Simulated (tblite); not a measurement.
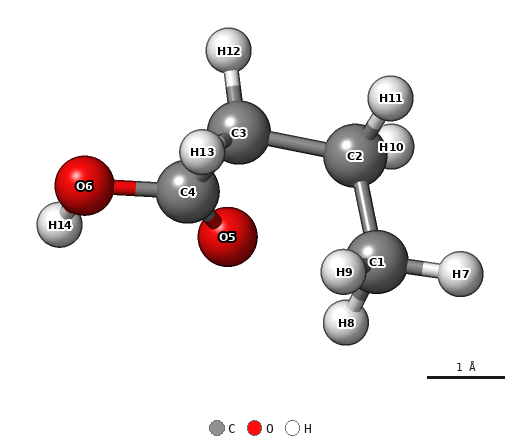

Fig. 1: The starting structure (ball-and-stick view, seen at a tilt; atoms are numbered from 1 in the order of the input).

# Geometry relaxation of C4H8O2

- system: C4H8O2, SMILES CCCC(=O)O
- method: GFN2-xTB geometry optimisation, gas phase (tblite 0.8.0)

The input:
```
{"job": {"xc": "GFN2-xTB", "basis": "xTB", "kind": "relax"}, "charge": 0, "multiplicity": 1}
C     -1.527600     0.831100     0.230500
C     -0.998700    -0.548600    -0.094300
C      0.459200    -0.742600     0.380700
C      1.438900     0.023100    -0.478900
O      1.245900     0.534600    -1.547700
O      2.657300     0.048200     0.093500
H     -2.580800     0.913100    -0.088400
H     -0.964800     1.618800    -0.282900
H     -1.488100     1.032500     1.307600
H     -1.084300    -0.741800    -1.156700
H     -1.626200    -1.296200     0.420100
H      0.709100    -1.804000     0.316900
H      0.547500    -0.413700     1.429000
H      3.212100     0.545000    -0.551600
```

The first line tells a small driver script what to run in tblite; the rest is the geometry in Å.

Launch command:
```bash
OMP_NUM_THREADS=1 python <driver script> task.json out
```

The program's output:
```
step      E/eV     max force
  0    -565.61618    0.948
  1    -565.64879    0.492
  2    -565.65710    0.435
  3    -565.66594    0.257
  4    -565.67031    0.220
  5    -565.67413    0.163
  6    -565.67722    0.136
  7    -565.67880    0.108
  8    -565.67963    0.060
  9    -565.68007    0.044
 10    -565.68030    0.028
 11    -565.68030    0.028
 12    -565.68039    0.025
 13    -565.68057    0.031
 14    -565.68064    0.049
 15    -565.68071    0.020
 16    -565.68076    0.018
 17    -565.68081    0.021
 18    -565.68084    0.014
 19    -565.68085    0.011
 20    -565.68087    0.013
 21    -565.68090    0.019
 22    -565.68093    0.021
 23    -565.68096    0.012
 24    -565.68097    0.010
 25    -565.68099    0.012
 26    -565.68101    0.021
 27    -565.68104    0.023
 28    -565.68108    0.015
 29    -565.68111    0.013
 30    -565.68113    0.018
 31    -565.68116    0.019
 32    -565.68119    0.017
 33    -565.68122    0.014
 34    -565.68125    0.016
 35    -565.68128    0.017
 36    -565.68131    0.017
 37    -565.68135    0.019
 38    -565.68142    0.022
 39    -565.68151    0.028
 40    -565.68162    0.030
 41    -565.68174    0.030
 42    -565.68183    0.023
 43    -565.68190    0.022
 44    -565.68197    0.022
 45    -565.68203    0.016
 46    -565.68207    0.013
 47    -565.68210    0.015
 48    -565.68213    0.014
 49    -565.68217    0.020
 50    -565.68222    0.022
 51    -565.68226    0.018
 52    -565.68230    0.017
 53    -565.68234    0.018
 54    -565.68238    0.016
 55    -565.68242    0.027
 56    -565.68247    0.015
 57    -565.68252    0.015
 58    -565.68256    0.014
 59    -565.68260    0.016
 60    -565.68265    0.015
 61    -565.68269    0.018
 62    -565.68273    0.021
 63    -565.68278    0.020
 64    -565.68282    0.021
 65    -565.68285    0.015
 66    -565.68288    0.017
 67    -565.68289    0.017
 68    -565.68292    0.017
 69    -565.68295    0.017
 70    -565.68297    0.013
 71    -565.68298    0.013
 72    -565.68300    0.012
 73    -565.68302    0.017
 74    -565.68305    0.022
 75    -565.68308    0.022
 76    -565.68310    0.017
 77    -565.68312    0.014
 78    -565.68313    0.013
 79    -565.68315    0.013
 80    -565.68316    0.014
 81    -565.68317    0.010
 82    -565.68318    0.007
 83    -565.68319    0.008
 84    -565.68319    0.004
```

Trajectory as extended XYZ (Å, eV, eV/Å), 12 frames, from step=0 to step=84:
```
14
Properties=species:S:1:pos:R:3:forces:R:3 step=0 energy=-565.61618
C    -1.5276    0.8311    0.2305   -0.4690   0.5770  -0.0030
C    -0.9987   -0.5486   -0.0943    0.0980  -0.4530   0.5910
C     0.4592   -0.7426    0.3807   -0.6990   0.2950  -0.2290
C     1.4389    0.0231   -0.4789    0.0240  -0.3290   0.4230
O     1.2459    0.5346   -1.5477   -0.2000  -0.0660   0.0860
O     2.6573    0.0482    0.0935    0.1370   0.5080  -0.7880
H    -2.5808    0.9131   -0.0884    0.4380  -0.0150   0.1400
H    -0.9648    1.6188   -0.2829   -0.0720  -0.2820   0.0870
H    -1.4881    1.0325    1.3076    0.0140  -0.0930  -0.2410
H    -1.0843   -0.7418   -1.1567    0.1600   0.0420  -0.2310
H    -1.6262   -1.2962    0.4201    0.1870   0.1820  -0.1090
H     0.7091   -1.8040    0.3169    0.1580   0.0860   0.0630
H     0.5475   -0.4137    1.4290    0.1430  -0.1490  -0.3860
H     3.2121    0.5450   -0.5516    0.0800  -0.3030   0.6000
14
Properties=species:S:1:pos:R:3:forces:R:3 step=7 energy=-565.67880
C    -1.5395    0.8383    0.2324   -0.0100   0.0200   0.0110
C    -1.0078   -0.5544   -0.0837    0.0470  -0.0060   0.0420
C     0.4405   -0.7364    0.3710   -0.0050  -0.0060   0.0520
C     1.4247    0.0201   -0.4828   -0.0400   0.0050  -0.0340
O     1.1915    0.5215   -1.5484    0.0530   0.0250  -0.0180
O     2.6473    0.0606    0.0753   -0.0980   0.0080  -0.0450
H    -2.5778    0.9238   -0.0847    0.0600   0.0100   0.0180
H    -0.9576    1.5958   -0.2881   -0.0130  -0.0390   0.0140
H    -1.4893    1.0326    1.3036   -0.0050   0.0050  -0.0490
H    -1.0608   -0.7280   -1.1595   -0.0200  -0.0070   0.0150
H    -1.6269   -1.2981    0.4233    0.0100  -0.0050  -0.0550
H     0.7251   -1.7901    0.3209    0.0100  -0.0260  -0.0260
H     0.5685   -0.4208    1.4066    0.0190   0.0330   0.0420
H     3.2616    0.5347   -0.5082   -0.0070  -0.0180   0.0330
14
Properties=species:S:1:pos:R:3:forces:R:3 step=15 energy=-565.68071
C    -1.5373    0.8376    0.2339   -0.0050   0.0010   0.0020
C    -1.0073   -0.5558   -0.0801    0.0090  -0.0060   0.0030
C     0.4396   -0.7356    0.3726    0.0100  -0.0060   0.0110
C     1.4183    0.0220   -0.4873   -0.0070   0.0070  -0.0110
O     1.1910    0.5237   -1.5539    0.0080   0.0020  -0.0030
O     2.6370    0.0607    0.0759   -0.0190   0.0060  -0.0040
H    -2.5732    0.9252   -0.0843    0.0010   0.0090   0.0010
H    -0.9542    1.5914   -0.2888    0.0080  -0.0150   0.0060
H    -1.4887    1.0359    1.3031    0.0060   0.0040  -0.0050
H    -1.0598   -0.7278   -1.1559   -0.0080   0.0010  -0.0110
H    -1.6279   -1.3033    0.4175   -0.0030   0.0000   0.0000
H     0.7277   -1.7885    0.3187    0.0050  -0.0150  -0.0080
H     0.5747   -0.4171    1.4074    0.0020   0.0150   0.0120
H     3.2595    0.5310   -0.5010   -0.0050  -0.0020   0.0080
14
Properties=species:S:1:pos:R:3:forces:R:3 step=22 energy=-565.68093
C    -1.5358    0.8361    0.2344   -0.0040   0.0200   0.0050
C    -1.0083   -0.5580   -0.0797    0.0040  -0.0010   0.0050
C     0.4391   -0.7365    0.3722    0.0030   0.0040   0.0000
C     1.4154    0.0229   -0.4891    0.0030   0.0060  -0.0050
O     1.1901    0.5232   -1.5567    0.0040  -0.0100   0.0110
O     2.6321    0.0640    0.0784   -0.0070   0.0050  -0.0080
H    -2.5713    0.9293   -0.0840    0.0110  -0.0010   0.0000
H    -0.9481    1.5858   -0.2884    0.0020   0.0020  -0.0020
H    -1.4860    1.0367    1.3030    0.0030  -0.0070  -0.0010
H    -1.0617   -0.7276   -1.1557   -0.0040  -0.0090  -0.0110
H    -1.6293   -1.3052    0.4172   -0.0050  -0.0080   0.0040
H     0.7298   -1.7890    0.3174   -0.0040   0.0000   0.0030
H     0.5759   -0.4141    1.4061   -0.0060  -0.0070  -0.0040
H     3.2575    0.5317   -0.4972   -0.0020   0.0060   0.0030
14
Properties=species:S:1:pos:R:3:forces:R:3 step=30 energy=-565.68113
C    -1.5300    0.8363    0.2344   -0.0090   0.0100   0.0000
C    -1.0104   -0.5606   -0.0805    0.0050   0.0010   0.0060
C     0.4373   -0.7385    0.3704    0.0050  -0.0020  -0.0030
C     1.4129    0.0229   -0.4908    0.0050  -0.0030   0.0000
O     1.1892    0.5173   -1.5615    0.0000  -0.0110   0.0140
O     2.6271    0.0729    0.0812   -0.0040   0.0040   0.0010
H    -2.5644    0.9371   -0.0844   -0.0010  -0.0020   0.0010
H    -0.9375    1.5831   -0.2876    0.0010  -0.0030   0.0050
H    -1.4789    1.0337    1.3037    0.0000   0.0020  -0.0090
H    -1.0685   -0.7337   -1.1560    0.0070   0.0040  -0.0050
H    -1.6315   -1.3062    0.4194   -0.0050   0.0040   0.0070
H     0.7291   -1.7906    0.3167    0.0010  -0.0030  -0.0060
H     0.5715   -0.4166    1.4049    0.0040  -0.0030  -0.0110
H     3.2534    0.5425   -0.4920   -0.0100   0.0040  -0.0010
14
Properties=species:S:1:pos:R:3:forces:R:3 step=38 energy=-565.68142
C    -1.5224    0.8386    0.2336   -0.0050  -0.0020   0.0000
C    -1.0123   -0.5625   -0.0803    0.0160   0.0020   0.0150
C     0.4358   -0.7469    0.3680    0.0100   0.0100  -0.0010
C     1.4100    0.0182   -0.4910    0.0060  -0.0020  -0.0120
O     1.1892    0.5009   -1.5677   -0.0060  -0.0090   0.0030
O     2.6191    0.0901    0.0891   -0.0080   0.0060  -0.0040
H    -2.5561    0.9463   -0.0862    0.0110   0.0010   0.0010
H    -0.9230    1.5814   -0.2870   -0.0130  -0.0080   0.0100
H    -1.4714    1.0338    1.3036    0.0010   0.0080  -0.0190
H    -1.0721   -0.7386   -1.1557   -0.0060   0.0040   0.0160
H    -1.6363   -1.3013    0.4263    0.0000  -0.0010  -0.0160
H     0.7265   -1.7995    0.3088   -0.0100   0.0110   0.0000
H     0.5730   -0.4265    1.4025    0.0010  -0.0190  -0.0010
H     3.2392    0.5655   -0.4862    0.0040  -0.0020   0.0080
14
Properties=species:S:1:pos:R:3:forces:R:3 step=45 energy=-565.68203
C    -1.5049    0.8448    0.2331    0.0070  -0.0130   0.0000
C    -1.0138   -0.5649   -0.0736   -0.0100   0.0030  -0.0090
C     0.4354   -0.7656    0.3643   -0.0140  -0.0040   0.0010
C     1.4028    0.0074   -0.4953   -0.0080  -0.0070   0.0080
O     1.1863    0.4518   -1.5891    0.0080  -0.0030  -0.0140
O     2.5948    0.1389    0.1070    0.0060   0.0060   0.0100
H    -2.5346    0.9663   -0.0931   -0.0030   0.0000   0.0070
H    -0.8927    1.5766   -0.2872   -0.0050   0.0020  -0.0040
H    -1.4548    1.0447    1.3016   -0.0030   0.0060   0.0060
H    -1.0814   -0.7446   -1.1477    0.0000   0.0040   0.0020
H    -1.6473   -1.2935    0.4360    0.0150   0.0020   0.0040
H     0.7145   -1.8198    0.2848    0.0040   0.0030  -0.0120
H     0.5847   -0.4657    1.4026   -0.0050   0.0050   0.0060
H     3.2104    0.6230   -0.4655    0.0090  -0.0030  -0.0030
14
Properties=species:S:1:pos:R:3:forces:R:3 step=53 energy=-565.68234
C    -1.4993    0.8472    0.2345   -0.0030  -0.0050  -0.0020
C    -1.0150   -0.5648   -0.0719   -0.0100   0.0050  -0.0040
C     0.4345   -0.7710    0.3612   -0.0120  -0.0040   0.0000
C     1.4019    0.0039   -0.4962   -0.0070  -0.0070   0.0020
O     1.1939    0.4232   -1.6016    0.0130   0.0040  -0.0120
O     2.5836    0.1639    0.1193    0.0030   0.0030   0.0010
H    -2.5290    0.9731   -0.0896   -0.0100  -0.0030   0.0010
H    -0.8856    1.5754   -0.2895   -0.0030   0.0010   0.0020
H    -1.4480    1.0512    1.3023    0.0100  -0.0060   0.0010
H    -1.0876   -0.7451   -1.1456   -0.0020   0.0010   0.0050
H    -1.6461   -1.2920    0.4426   -0.0040   0.0090  -0.0050
H     0.7108   -1.8248    0.2672    0.0020  -0.0010   0.0090
H     0.5838   -0.4812    1.4022    0.0130   0.0010  -0.0010
H     3.2014    0.6406   -0.4571    0.0090   0.0040   0.0030
14
Properties=species:S:1:pos:R:3:forces:R:3 step=61 energy=-565.68269
C    -1.4964    0.8491    0.2364    0.0020   0.0040   0.0010
C    -1.0182   -0.5641   -0.0721    0.0040   0.0080   0.0010
C     0.4332   -0.7750    0.3552    0.0000  -0.0070  -0.0010
C     1.4039   -0.0017   -0.5008   -0.0040  -0.0010  -0.0030
O     1.2123    0.3900   -1.6193   -0.0010  -0.0070   0.0050
O     2.5710    0.1907    0.1341   -0.0060  -0.0070  -0.0070
H    -2.5287    0.9770   -0.0790   -0.0060  -0.0020   0.0040
H    -0.8857    1.5764   -0.2921    0.0020   0.0040  -0.0060
H    -1.4343    1.0525    1.3035    0.0010   0.0010   0.0070
H    -1.0973   -0.7455   -1.1453    0.0050  -0.0020   0.0110
H    -1.6511   -1.2864    0.4475    0.0130  -0.0010  -0.0130
H     0.7054   -1.8293    0.2550   -0.0010  -0.0080  -0.0010
H     0.5899   -0.4930    1.3975   -0.0070   0.0120  -0.0060
H     3.1953    0.6588   -0.4427   -0.0010   0.0070   0.0080
14
Properties=species:S:1:pos:R:3:forces:R:3 step=68 energy=-565.68292
C    -1.4922    0.8518    0.2385    0.0020  -0.0040   0.0000
C    -1.0188   -0.5624   -0.0726    0.0040  -0.0080  -0.0030
C     0.4322   -0.7805    0.3508    0.0100   0.0020  -0.0010
C     1.4044   -0.0098   -0.5057    0.0040   0.0160  -0.0010
O     1.2224    0.3628   -1.6322    0.0000  -0.0080   0.0040
O     2.5596    0.2076    0.1427    0.0000  -0.0040   0.0000
H    -2.5269    0.9801   -0.0685   -0.0070   0.0020   0.0000
H    -0.8850    1.5783   -0.2950    0.0030   0.0020  -0.0040
H    -1.4221    1.0552    1.3051    0.0050   0.0020   0.0060
H    -1.1012   -0.7451   -1.1449    0.0020   0.0090  -0.0070
H    -1.6512   -1.2839    0.4477   -0.0060  -0.0040   0.0000
H     0.6991   -1.8360    0.2476   -0.0030  -0.0010   0.0080
H     0.5918   -0.4975    1.3921   -0.0030  -0.0030   0.0030
H     3.1871    0.6790   -0.4278   -0.0090   0.0000  -0.0040
14
Properties=species:S:1:pos:R:3:forces:R:3 step=76 energy=-565.68310
C    -1.4826    0.8543    0.2415    0.0000   0.0020   0.0010
C    -1.0199   -0.5622   -0.0746    0.0010  -0.0040  -0.0010
C     0.4304   -0.7901    0.3476    0.0070   0.0010   0.0010
C     1.4038   -0.0200   -0.5080    0.0110  -0.0040  -0.0120
O     1.2364    0.3173   -1.6480   -0.0020   0.0000   0.0110
O     2.5412    0.2403    0.1558   -0.0140   0.0060  -0.0060
H    -2.5203    0.9883   -0.0531   -0.0040   0.0020  -0.0020
H    -0.8772    1.5763   -0.3005    0.0000   0.0070   0.0010
H    -1.3985    1.0592    1.3068    0.0040  -0.0010   0.0070
H    -1.1057   -0.7379   -1.1478    0.0120  -0.0070  -0.0040
H    -1.6560   -1.2819    0.4433   -0.0090  -0.0010   0.0010
H     0.6902   -1.8471    0.2407    0.0000   0.0030  -0.0020
H     0.5916   -0.5117    1.3897   -0.0040   0.0010   0.0050
H     3.1659    0.7146   -0.4155   -0.0010  -0.0060   0.0000
14
Properties=species:S:1:pos:R:3:forces:R:3 step=84 energy=-565.68319
C    -1.4821    0.8542    0.2424    0.0000   0.0010  -0.0010
C    -1.0193   -0.5620   -0.0762    0.0010   0.0000  -0.0010
C     0.4301   -0.7902    0.3490    0.0010   0.0010   0.0010
C     1.4034   -0.0213   -0.5079    0.0000  -0.0020  -0.0030
O     1.2363    0.3122   -1.6491   -0.0020  -0.0020   0.0010
O     2.5391    0.2439    0.1562    0.0000   0.0000   0.0010
H    -2.5211    0.9879   -0.0482   -0.0010  -0.0010   0.0000
H    -0.8798    1.5780   -0.3008    0.0020   0.0020   0.0000
H    -1.3936    1.0582    1.3077   -0.0010  -0.0030   0.0010
H    -1.0996   -0.7362   -1.1502   -0.0010   0.0010  -0.0010
H    -1.6583   -1.2822    0.4378    0.0010   0.0010   0.0000
H     0.6897   -1.8473    0.2433    0.0010   0.0020   0.0000
H     0.5896   -0.5101    1.3909    0.0010   0.0000   0.0020
H     3.1649    0.7144   -0.4170   -0.0010  -0.0010   0.0000
```

Summary:

- outcome: converged
- total energy: −565.6832 eV
- hardware: 1 CPU thread, shared host
- peak memory: 0.18 GiB

Cost: the GFN2-xTB geometry optimisation behind this (14 atoms in its input) took 0.25 s on one thread of Arm Neoverse V2. The machine was shared, so the time is rough.
